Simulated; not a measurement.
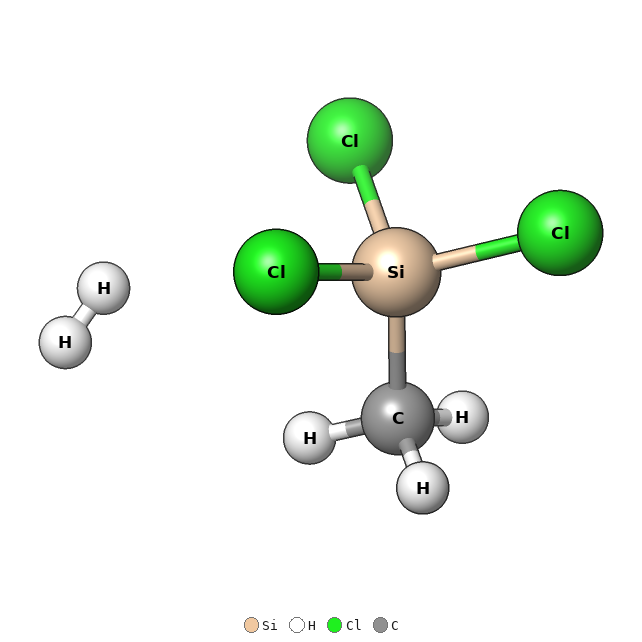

The picture comes from a calculation with the program.

The picture shows a molecular structure as a ball-and-stick model. Every bond is drawn as one stick, whatever its order.

Question: Give the formula.

Answer: CH₅Cl₃Si, 10 atoms: 1 carbon, 5 hydrogen, 3 chlorine and 1 silicon. Judged by distances it falls into 2 fragments: CH3Cl3Si, H2.

Question: How many bonds of each kind are drawn?

Answer: 3 Cl–Si, 3 C–H, 1 H–H, 1 C–Si. Sticks follow a distance rule.

The PBE0-D4/def2-TZVP run behind this (10 atoms in its input) took 3 min of wall time on 8 threads of Intel Xeon at 2.5 GHz. The host was shared, so the time is rough. The program was a development build.
